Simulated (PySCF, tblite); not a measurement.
# C₇H₁₄B₂: geometry, infrared bands and NMR shifts, part 2 of 2

tblite 0.8.0 and PySCF 2.14.0. Atoms count from 0. The steps go on from the part before.

**4. NMR shieldings: PBE0/pcSseg-1**

What the job is given:

```
{"job": {"kind": "nmr", "xc": "PBE0", "basis": "pcSseg-1"}, "charge": 0, "multiplicity": 1}
C      2.718501     0.706876     0.815699
C      2.342964    -0.158298    -0.088501
C      2.639071    -1.288416    -0.947362
C      1.241154    -0.647065    -0.955028
B      0.039432    -1.325400    -0.257584
C     -1.430701    -0.889069    -0.612535
B     -1.746579     0.365591     0.298130
C     -2.340673     0.168818     1.746238
C     -1.422342     1.819599    -0.224774
H      3.722732     0.711935     1.209537
H      2.044085     1.453340     1.204044
H      2.737487    -2.267704    -0.500258
H      3.269663    -1.138728    -1.813103
H      1.047298    -0.009138    -1.813284
H      0.241928    -2.115089     0.586721
H     -1.510668    -0.624403    -1.666182
H     -2.130557    -1.695542    -0.397973
H     -1.929233     0.876771     2.463896
H     -3.415302     0.355875     1.723268
H     -2.203854    -0.834324     2.142367
H     -1.621469     1.954943    -1.285724
H     -0.354809     2.000241    -0.093538
H     -1.942883     2.606170     0.317487
```

With the program's defaults for keys left out, this is: GIAO PBE0/pcSseg-1 NMR shielding, non-relativistic, gas phase.

The log of the run:

```text
coarse grid: 18456 points
cycle   1  E = -324.2264822393  dE =  9.714e-01  |g| = 5.826e-01  |ddm| = 4.235e+00
cycle   2  E = -324.2216064603  dE =  4.876e-03  |g| = 6.051e-01  |ddm| = 1.072e+00
cycle   3  E = -324.3191251768  dE = -9.752e-02  |g| = 3.869e-02  |ddm| = 5.943e-01
cycle   4  E = -324.3193982515  dE = -2.731e-04  |g| = 2.379e-02  |ddm| = 7.787e-02
cycle   5  E = -324.3195446709  dE = -1.464e-04  |g| = 4.976e-03  |ddm| = 3.052e-02
cycle   6  E = -324.3195494076  dE = -4.737e-06  |g| = 2.305e-03  |ddm| = 5.598e-03
final grid: 176080 points
cycle   7  E = -324.3681055608  dE = -4.842e-05  |g| = 1.125e-02  |ddm| = 3.736e-02
cycle   8  E = -324.3680840993  dE =  2.146e-05  |g| = 1.455e-02  |ddm| = 2.281e-02
cycle   9  E = -324.3681377736  dE = -5.367e-05  |g| = 2.522e-03  |ddm| = 1.344e-02
cycle  10  E = -324.3681393511  dE = -1.578e-06  |g| = 1.564e-04  |ddm| = 1.958e-03
cycle  11  E = -324.3681393563  dE = -5.193e-09  |g| = 8.328e-05  |ddm| = 2.517e-04
cycle  12  E = -324.3681393583  dE = -1.977e-09  |g| = 1.486e-05  |ddm| = 1.080e-04
cycle  13  E = -324.3681393583  dE = -5.411e-11  |g| = 3.458e-06  |ddm| = 1.997e-05
converged SCF energy = -324.3681393583

GIAO shielding tensors (ppm)
atom      isotropic    diamagn.    paramagn.     s11        s22        s33       span
  0 C       78.464     256.771    -178.307    -20.301     88.552    167.143    187.443
  1 C       42.702     262.051    -219.349    -43.651     -7.573    179.332    222.983
  2 C      170.287     260.108     -89.821    147.738    165.189    197.934     50.196
  3 C      159.863     250.412     -90.549    113.968    157.101    208.519     94.552
  4 B       20.481     192.921    -172.440    -51.747     -2.188    115.379    167.126
  5 C      130.292     257.730    -127.438     57.345    149.439    184.091    126.746
  6 B       13.589     190.467    -176.878    -42.750    -35.095    118.611    161.361
  7 C      169.103     253.410     -84.307    150.437    170.778    186.095     35.658
  8 C      168.946     255.168     -86.222    149.714    171.674    185.450     35.735
  9 H       25.941      26.955      -1.014     23.825     24.069     29.929      6.104
 10 H       26.302      35.442      -9.140     23.638     25.198     30.069      6.432
 11 H       30.105      32.048      -1.944     24.834     27.202     38.277     13.443
 12 H       29.959      31.146      -1.187     24.872     26.593     38.411     13.539
 13 H       29.804      34.179      -4.375     24.656     28.863     35.893     11.237
 14 H       25.097      32.921      -7.823     18.975     27.077     29.240     10.265
 15 H       28.725      34.232      -5.507     26.564     27.470     32.142      5.578
 16 H       28.555      32.118      -3.564     26.164     27.872     31.628      5.464
 17 H       30.856      32.207      -1.351     27.711     29.556     35.302      7.591
 18 H       30.954      28.726       2.228     27.131     29.096     36.636      9.506
 19 H       30.530      32.505      -1.975     27.000     29.737     34.854      7.853
 20 H       30.542      32.782      -2.240     26.643     29.781     35.201      8.558
 21 H       31.006      35.625      -4.620     26.712     30.097     36.208      9.497
 22 H       30.571      31.469      -0.898     26.915     29.295     35.502      8.587
```

Wall time 1.8 min (1 thread of Arm Neoverse N1, shared host); peak memory 1 GiB.

Shifts follow as δ = σ(reference) − σ, with reference shieldings (ppm) from runs at the same level and on the same kind of geometry: 1H TMS 31.72, 13C TMS 186.9, 11B BF3·OEt2 100.1. The references are single molecules in the gas phase. Atoms listed in one row are averaged.

| atoms | environment | σ (ppm) | δ (ppm) | δ scaled to CDCl3 |
| --- | --- | --- | --- | --- |
| C1 | fully substituted alkene carbon | 42.7 | 144.2 | 138.8 |
| C0 | terminal =CH2 carbon | 78.5 | 108.5 | 103.9 |
| C5 | sp3 CH2 bonded to 2 B | 130.3 | 56.6 | 53.4 |
| C3 | three-membered-ring carbon | 159.9 | 27.1 | 24.5 |
| C7, C8 | methyl carbon bonded to B | 169.0 | 17.9 | 15.6 |
| C2 | three-membered-ring carbon | 170.3 | 16.6 | 14.3 |
| H14 | hydrogen on a boron bonded to 2 C | 25.10 | 6.62 | – |
| H9 | hydrogen on a terminal =CH2 carbon | 25.94 | 5.78 | 5.55 |
| H10 | hydrogen on a terminal =CH2 carbon | 26.30 | 5.42 | 5.21 |
| H16 | hydrogen on an sp3 CH2 bonded to 2 B | 28.55 | 3.16 | 3.09 |
| H15 | hydrogen on an sp3 CH2 bonded to 2 B | 28.73 | 2.99 | 2.93 |
| H13 | hydrogen on a three-membered-ring carbon | 29.80 | 1.91 | 1.91 |
| H12 | hydrogen on a three-membered-ring carbon | 29.96 | 1.76 | 1.76 |
| H11 | hydrogen on a three-membered-ring carbon | 30.10 | 1.61 | 1.63 |
| H17, H18, H19, H20, H21, H22 | hydrogen on a methyl carbon bonded to B | 30.74 | 0.97 | 1.02 |
| B6 | boron bonded to 3 C | 13.6 | 86.5 | – |
| B4 | boron bonded to 2 C, H | 20.5 | 79.6 | – |

The scaled column applies a straight-line fit of computed shieldings to shifts measured in CDCl3 (root-mean-square error 0.16 ppm for H, 1.9 ppm for C).

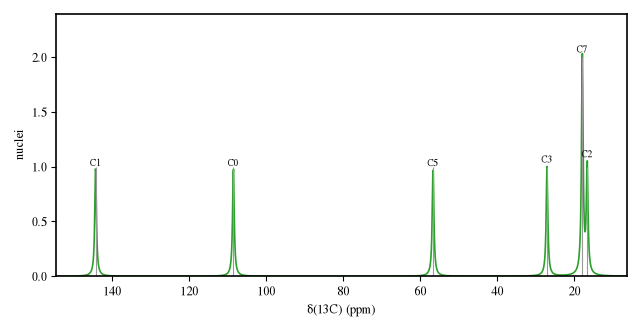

13C lines at the computed shifts, without couplings. Lines are broadened to a width of 0.51 ppm (Lorentzian).

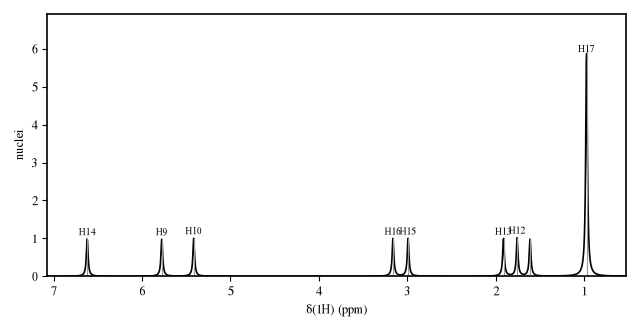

1H lines at the computed shifts, without couplings. Lines are broadened to a width of 0.02 ppm (Lorentzian).

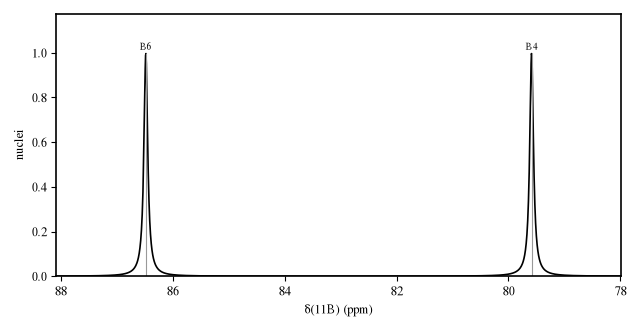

11B lines at the computed shifts, without couplings. Lines are broadened to a width of 0.08 ppm (Lorentzian).

Charges from the same density, by scheme (e):

| atoms | Mulliken | IAO | Hirshfeld | ESP fit |
| --- | --- | --- | --- | --- |
| C0 | -0.11 | -0.34 | -0.11 | -0.64 |
| C1 | -0.23 | 0.04 | 0.01 | 0.27 |
| C2 | -0.12 | -0.28 | -0.08 | -0.40 |
| C3 | -0.43 | -0.28 | -0.11 | -0.30 |
| B4 | 0.37 | 0.18 | 0.16 | 0.49 |
| C5 | -0.59 | -0.54 | -0.21 | -0.75 |
| B6 | 0.36 | 0.36 | 0.22 | 0.76 |
| C7, C8 | -0.49 | -0.58 | -0.20 | -0.72 |

Mulliken charges:

C0 -0.11; C1 -0.23; C2 -0.12; C3 -0.43; B4 0.37; C5 -0.59; B6 0.36; C7 -0.49; C8 -0.50; H9 0.12; H10 0.12; H11 0.14; H12 0.14; H13 0.14; H14 0.02; H15 0.13; H16 0.14; H17 0.12; H18 0.14; H19 0.12; H20 0.12; H21 0.15; H22 0.12

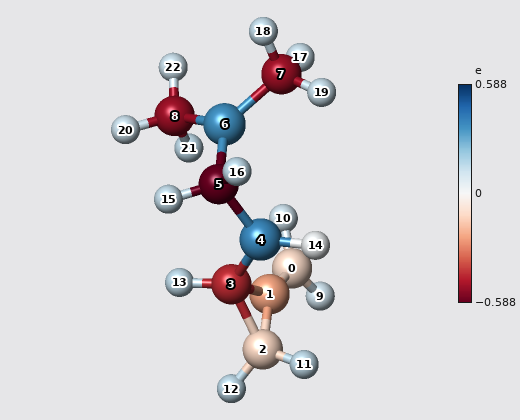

Mulliken charges, as colours on the atoms.

Mayer bond orders: C0–C1 2.06, C1–C2 0.97, C2–C3 0.94, C3–B4 0.99, B4–C5 1.01, C5–B6 1.01, B6–C7 1.07, B6–C8 1.06, C3–C1 0.87.

Ring of atoms C1, C2, C3: NICS(0) -31.2, NICS(1) -7.2, NICS(1)zz -19.6 ppm (means of both faces).

In rings of three or four atoms NICS is ruled by the nearby σ bonds, so it says little on aromaticity.

Orbitals, density, ELF and potential are computed afterwards from the orbital file.

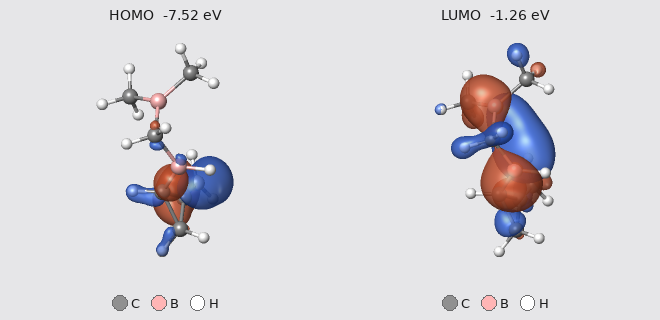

Frontier orbitals at PBE0/pcSseg-1; each surface holds 70 % of the orbital's density, blue and red mark the sign.

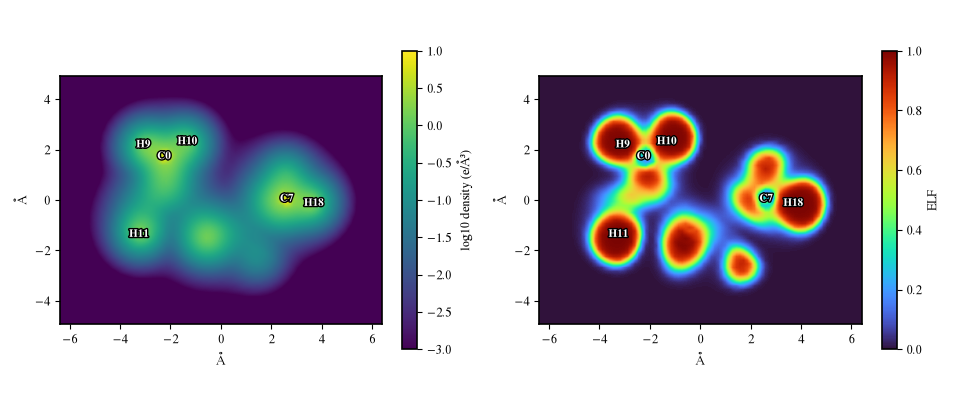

Density (left) and ELF (right) in a plane through or near 6 of the atoms.

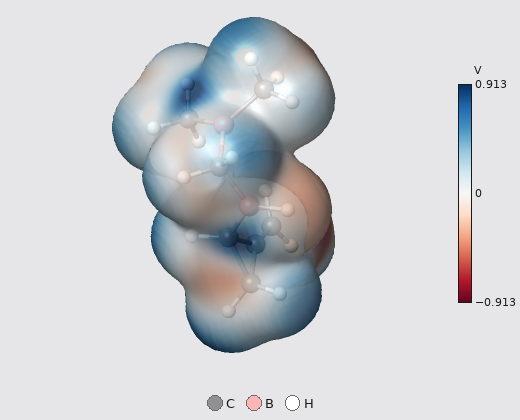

Electrostatic potential on the surface of density 0.002 e/bohr³; red is low, blue high. It runs from -0.58 V near C0 to 0.91 V near B6.

**5. What came out**

The summary covers parts 1 to 2.

| quantity | value |
| --- | --- |
| strongest single infrared mode (GFN2-xTB) | 1077 cm⁻¹, 439 km/mol |
| zero-point energy (GFN2-xTB) | 119.6 kcal/mol |
| 13C shifts against TMS (PBE0/pcSseg-1, means over atoms taken as alike) | 144.2, 108.5, 56.6, 27.1, 17.9, 16.6 ppm |
| 1H shifts against TMS (PBE0/pcSseg-1, means over atoms taken as alike) | 6.62, 5.78, 5.42, 3.16, 2.99, 1.91, 1.76, 1.61, 0.97 ppm |
| 11B shifts against BF3·OEt2 (PBE0/pcSseg-1) | 86.5, 79.6 ppm |
| surface potential, least and greatest | -0.58 V and 0.91 V |

The optimisation took 287 steps and gained 0.742 eV; among the close pairs (by a distance rule), C1–C2 changed most, from 1.546 to 1.450 Å. No mode is imaginary among the 63: a minimum at this level. The strongest single mode, at 1077 cm⁻¹, has its largest shares on H15, H16, C1 and C5 (the list is cut at 4 atoms). GFN2-xTB is a fitted tight-binding method: band positions and strengths are rough. Its intensities can rank the bands wrongly. C1 (fully substituted alkene carbon) lies farthest downfield among carbon, at 144.2 ppm; as expected for a trigonal carbon in a double bond. At PBE0/pcSseg-1: The widest tensor belongs to C1: span 223 ppm, with a paramagnetic part of -219 ppm. At PBE0/pcSseg-1, counted by nearest atom on the grid, the HOMO lies on C0, C1 about 34 % each, the LUMO on B4 34 %; B6 23 %.
